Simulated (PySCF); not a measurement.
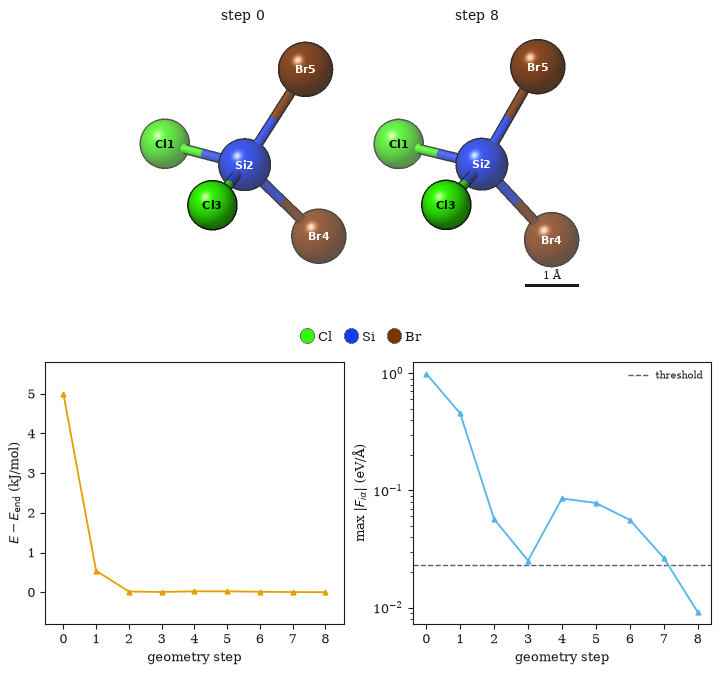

First and last geometry of a relaxation of SiBr$_{2}$Cl$_{2}$, with the history of the run. The picture is a ball-and-stick view, seen from a free direction.

The start comes from GFN2-xTB.

The calculation used PBE0-D3(BJ)/def2-SVP geometry optimisation, gas phase (PySCF 2.14.0, density-fitted response routines). 

Question: Did the run converge, and what did it change?

Answer: It converged. The energy falls by 5.01 kJ/mol in 8 geometry steps. The largest force component goes from 0.99 to 0.0092 eV/Å. The largest moves after the best rigid fit, 0.071 Å, are those of Br4 and Br5. Largest moves by element: Br 0.071 Å, Si 0.063 Å, Cl 0.009 Å. Near-neighbour distances that change, for instance: Cl1–Si2 2.009 → 2.041 Å. Among the angles between lasting bonds that change: Br4–Si2–Br5 104.2° → 110.1°, Cl1–Si2–Cl3 112.3° → 109.0°. The run took roughly 70 core-seconds on a shared host.

```json
{"step": "0", "E − E(0), kJ/mol": "0.00", "largest force component, eV/Å": "0.9936"}
{"step": "1", "E − E(0), kJ/mol": "-4.47", "largest force component, eV/Å": "0.4553"}
{"step": "2", "E − E(0), kJ/mol": "-4.99", "largest force component, eV/Å": "0.0570"}
{"step": "3", "E − E(0), kJ/mol": "-5.00", "largest force component, eV/Å": "0.0252"}
{"step": "4", "E − E(0), kJ/mol": "-4.99", "largest force component, eV/Å": "0.0854"}
{"step": "5", "E − E(0), kJ/mol": "-4.99", "largest force component, eV/Å": "0.0782"}
{"step": "6", "E − E(0), kJ/mol": "-5.00", "largest force component, eV/Å": "0.0561"}
{"step": "7", "E − E(0), kJ/mol": "-5.00", "largest force component, eV/Å": "0.0266"}
{"step": "8", "E − E(0), kJ/mol": "-5.01", "largest force component, eV/Å": "0.0092"}
```
